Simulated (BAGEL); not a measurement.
# triplet SiPH5O2: levels of theory compared

Aim: a comparison of 3 runs (UHF/STO-3G, UHF/3-21G, ROHF/6-31G*) of triplet SiPH5O2. 

The calculation is run with BAGEL 1.2.2.

## (1) Starting point

SiPH5O2: 9 atoms, total charge 0, spin state triplet. SMILES of the parent species: `O[SiH2]OP`. Geometry: relaxed at PBE0-D4/def2-TZVP. This is one conformer, not always the lowest. That shape belongs to the parent species and isn't relaxed for this state.

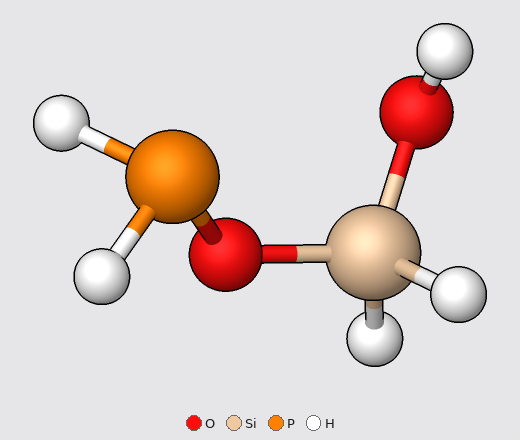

Viewed from a chosen angle; oxygen red, silicon light orange, phosphorus orange, hydrogen white.

## (2) A single-point energy at UHF/STO-3G (density fitting with qzvpp-jkfit) (run 1)

The input, job.json:

```json
{ "bagel" : [

{
  "title" : "molecule",
  "basis" : "sto-3g",
  "df_basis" : "qzvpp-jkfit",
  "angstrom" : true,
  "geometry" : [
    { "atom" : "O", "xyz" : [   -0.307900,    1.144300,   -1.642900 ] },
    { "atom" : "Si", "xyz" : [    0.817700,    0.562000,   -0.606400 ] },
    { "atom" : "O", "xyz" : [    0.302400,   -0.778100,    0.201800 ] },
    { "atom" : "P", "xyz" : [   -0.942200,   -0.834900,    1.277600 ] },
    { "atom" : "H", "xyz" : [   -0.998700,    1.706900,   -1.290600 ] },
    { "atom" : "H", "xyz" : [    1.170600,    1.605300,    0.391300 ] },
    { "atom" : "H", "xyz" : [    1.964500,    0.123500,   -1.421100 ] },
    { "atom" : "H", "xyz" : [   -0.305900,   -1.590900,    2.302600 ] },
    { "atom" : "H", "xyz" : [   -1.612000,   -1.984300,    0.770600 ] }
  ]
},
{
  "title" : "uhf",
  "nopen" : 2
},
{
  "title" : "print",
  "file" : "orbitals.molden",
  "orbitals" : true
}

]}
```

Command:

```sh
$ BAGEL_NUM_THREADS=1 BAGEL job.json > job.out
```

The log of the run:

```text
* using 1 threads per process

  ===============================================================
  ===============================================================

  *** Geometry ***

  { "atom" : "O", "xyz" : [     -0.581847,      2.162414,     -3.104631 ] },
  { "atom" : "Si", "xyz" : [      1.545229,      1.062026,     -1.145930 ] },
  { "atom" : "O", "xyz" : [      0.571453,     -1.470396,      0.381347 ] },
  { "atom" : "P", "xyz" : [     -1.780500,     -1.577732,      2.414314 ] },
  { "atom" : "H", "xyz" : [     -1.887269,      3.225574,     -2.438881 ] },
  { "atom" : "H", "xyz" : [      2.212113,      3.033577,      0.739450 ] },
  { "atom" : "H", "xyz" : [      3.712367,      0.233381,     -2.685490 ] },
  { "atom" : "H", "xyz" : [     -0.578067,     -3.006365,      4.351283 ] },
  { "atom" : "H", "xyz" : [     -3.046239,     -3.749784,      1.456223 ] },

  Number of auxiliary basis functions:      500

  Since a DF basis is specified, we compute 2- and 3-index integrals:
    o Being stored without compression. Storage requirement is 0.004 GB

  Number of basis functions:       33
  Number of electrons      :       50

    * METHOD: MOLECULE                             0.19

  *** Open-shell HF ***

  === Nuclear Repulsion ===
   233.1528455584

      * DIIS with orbital gradients will be used.

  === UHF iteration (sto-3g) ===
      0       -772.67860059          0.03365556           0.05
      1       -772.81784473          0.01365958           0.05
      2       -772.84405403          0.00537440           0.05
      3       -772.85077912          0.00277752           0.05
      4       -772.85552422          0.00165751           0.05
      5       -772.85772512          0.00097658           0.05
[... 22 lines of this table left out ...]
     28       -772.85918945          0.00000001           0.05
     29       -772.85918945          0.00000001           0.05
    * SCF iteration converged.

    * S^2 (UHF) is 2.0080

    * Permanent dipole moment:
           (   -0.016842,    -0.243747,    -0.352124) a.u.

    * METHOD: UHF                                  1.53

    * METHOD: PRINT                                0.00

  ===============================================================
```

It took 1.9 s on 1 thread of Arm Neoverse V1, shared host; peak memory 0.081 GiB.

## (3) The energy at UHF/3-21G (density fitting with qzvpp-jkfit) (run 2)

The input, calc.json:

```json
{ "bagel": [

{
  "title": "molecule",
  "basis": "3-21g",
  "df_basis": "qzvpp-jkfit",
  "angstrom": "true",
  "geometry": [
    { "atom": "O", "xyz": [   -0.307900,    1.144300,   -1.642900 ] },
    { "atom": "Si", "xyz": [    0.817700,    0.562000,   -0.606400 ] },
    { "atom": "O", "xyz": [    0.302400,   -0.778100,    0.201800 ] },
    { "atom": "P", "xyz": [   -0.942200,   -0.834900,    1.277600 ] },
    { "atom": "H", "xyz": [   -0.998700,    1.706900,   -1.290600 ] },
    { "atom": "H", "xyz": [    1.170600,    1.605300,    0.391300 ] },
    { "atom": "H", "xyz": [    1.964500,    0.123500,   -1.421100 ] },
    { "atom": "H", "xyz": [   -0.305900,   -1.590900,    2.302600 ] },
    { "atom": "H", "xyz": [   -1.612000,   -1.984300,    0.770600 ] }
  ]
},
{
  "title": "uhf",
  "charge": 0,
  "nopen": 2
},
{
  "title": "print",
  "file": "orbitals.molden",
  "orbitals": "true"
}

]}
```

Command:

```sh
$ BAGEL_NUM_THREADS=1 BAGEL calc.json > calc.out
```

The log of the run:

```text
* using 1 threads per process

  ===============================================================
  ===============================================================

  *** Geometry ***

  { "atom" : "O", "xyz" : [     -0.581847,      2.162414,     -3.104631 ] },
  { "atom" : "Si", "xyz" : [      1.545229,      1.062026,     -1.145930 ] },
  { "atom" : "O", "xyz" : [      0.571453,     -1.470396,      0.381347 ] },
  { "atom" : "P", "xyz" : [     -1.780500,     -1.577732,      2.414314 ] },
  { "atom" : "H", "xyz" : [     -1.887269,      3.225574,     -2.438881 ] },
  { "atom" : "H", "xyz" : [      2.212113,      3.033577,      0.739450 ] },
  { "atom" : "H", "xyz" : [      3.712367,      0.233381,     -2.685490 ] },
  { "atom" : "H", "xyz" : [     -0.578067,     -3.006365,      4.351283 ] },
  { "atom" : "H", "xyz" : [     -3.046239,     -3.749784,      1.456223 ] },

  Number of auxiliary basis functions:      500

  Since a DF basis is specified, we compute 2- and 3-index integrals:
    o Being stored without compression. Storage requirement is 0.012 GB

  Number of basis functions:       54
  Number of electrons      :       50

    * METHOD: MOLECULE                             0.19

  *** Open-shell HF ***

  === Nuclear Repulsion ===
   233.1528455584

      * DIIS with orbital gradients will be used.

  === UHF iteration (3-21g) ===
      0       -777.84456150          0.05544885           0.08
      1       -777.97614319          0.03755451           0.08
      2       -778.02425979          0.02524492           0.08
      3       -778.06002078          0.00172195           0.08
      4       -778.06100479          0.00100537           0.08
      5       -778.06148352          0.00045735           0.08
[... 18 lines of this table left out ...]
     24       -778.06169778          0.00000001           0.08
     25       -778.06169778          0.00000000           0.08
    * SCF iteration converged.

    * S^2 (UHF) is 2.0108

    * Permanent dipole moment:
           (    0.490783,    -0.585674,    -0.745201) a.u.

    * METHOD: UHF                                  2.23

    * METHOD: PRINT                                0.01

  ===============================================================
```

Run time: 2.5 s. Hardware: 1 thread of Arm Neoverse V1, shared host; peak memory 0.089 GiB.

## (4) The energy at ROHF/6-31G(d) (density fitting with qzvpp-jkfit, spherical functions) (run 3)

The input, calc.json:

```json
{ "bagel" : [

{
  "title" : "molecule",
  "basis" : "6-31gs.json",
  "df_basis" : "qzvpp-jkfit",
  "angstrom" : "true",
  "geometry" : [
    { "atom" : "O", "xyz" : [   -0.307900,    1.144300,   -1.642900 ] },
    { "atom" : "Si", "xyz" : [    0.817700,    0.562000,   -0.606400 ] },
    { "atom" : "O", "xyz" : [    0.302400,   -0.778100,    0.201800 ] },
    { "atom" : "P", "xyz" : [   -0.942200,   -0.834900,    1.277600 ] },
    { "atom" : "H", "xyz" : [   -0.998700,    1.706900,   -1.290600 ] },
    { "atom" : "H", "xyz" : [    1.170600,    1.605300,    0.391300 ] },
    { "atom" : "H", "xyz" : [    1.964500,    0.123500,   -1.421100 ] },
    { "atom" : "H", "xyz" : [   -0.305900,   -1.590900,    2.302600 ] },
    { "atom" : "H", "xyz" : [   -1.612000,   -1.984300,    0.770600 ] }
  ]
},
{ "title" : "rohf", "nopen" : 2 },
{ "title" : "print", "file" : "orbitals.molden", "orbitals" : "true" }

]}
```

The basis set 6-31G* is read from a file made from the Basis Set Exchange's data (not shown).

Command:

```sh
$ BAGEL_NUM_THREADS=1 BAGEL calc.json > calc.out
```

The log of the run:

```text
* using 1 threads per process

  ===============================================================
  ===============================================================

  *** Geometry ***

  { "atom" : "O", "xyz" : [     -0.581847,      2.162414,     -3.104631 ] },
  { "atom" : "Si", "xyz" : [      1.545229,      1.062026,     -1.145930 ] },
  { "atom" : "O", "xyz" : [      0.571453,     -1.470396,      0.381347 ] },
  { "atom" : "P", "xyz" : [     -1.780500,     -1.577732,      2.414314 ] },
  { "atom" : "H", "xyz" : [     -1.887269,      3.225574,     -2.438881 ] },
  { "atom" : "H", "xyz" : [      2.212113,      3.033577,      0.739450 ] },
  { "atom" : "H", "xyz" : [      3.712367,      0.233381,     -2.685490 ] },
  { "atom" : "H", "xyz" : [     -0.578067,     -3.006365,      4.351283 ] },
  { "atom" : "H", "xyz" : [     -3.046239,     -3.749784,      1.456223 ] },

  Number of auxiliary basis functions:      500

  Since a DF basis is specified, we compute 2- and 3-index integrals:
    o Being stored without compression. Storage requirement is 0.022 GB

  Number of basis functions:       74
  Number of electrons      :       50

    * METHOD: MOLECULE                             0.26

  *** Open-shell HF ***

  === Nuclear Repulsion ===
   233.1528455584

      * DIIS with orbital gradients will be used.

  === ROHF iteration (6-31gs.json) ===
      0       -781.85038350          0.05029495           0.12
      1       -782.01423343          0.03749053           0.12
      2       -782.09121107          0.02645785           0.12
      3       -782.16916006          0.00193827           0.12
      4       -782.17060050          0.00115520           0.12
      5       -782.17128084          0.00043509           0.12
[... 17 lines of this table left out ...]
     23       -782.17161715          0.00000001           0.13
     24       -782.17161715          0.00000001           0.13
    * SCF iteration converged.

    * S^2 (ROHF) is 2.0000

    * Permanent dipole moment:
           (    0.395107,    -0.565666,    -0.502847) a.u.

    * METHOD: ROHF                                 3.23

    * METHOD: PRINT                                0.01

  ===============================================================
```

Run time: 3.9 s. Hardware: 1 thread of Arm Neoverse V1, shared host; peak memory 0.11 GiB.

## (5) Overview of the runs

```tsv
run	level	energy (Eh)	dipole moment (D)	⟨S²⟩	wall time
1	UHF/STO-3G (density fitting with qzvpp-jkfit)	-772.859189	1.09	2.008	1.9 s
2	UHF/3-21G (density fitting with qzvpp-jkfit)	-778.061698	2.71	2.011	2.5 s
3	ROHF/6-31G* (density fitting with qzvpp-jkfit, spherical functions)	-782.171617	2.17	2.000	3.9 s
```

## (6) Summary of results

| quantity | value |
| --- | --- |
| run 3: total energy | -782.17162 Eh |
| run 3: dipole moment | 2.17 D |
| run 3: ⟨S²⟩ | 2.000 |

The dipole moment (its size) runs from 1.09 D (UHF/STO-3G) to 2.71 D (UHF/3-21G). In run 1 the basis is minimal, so the values are rough. All runs together took 8.3 s, the longest 3.9 s.
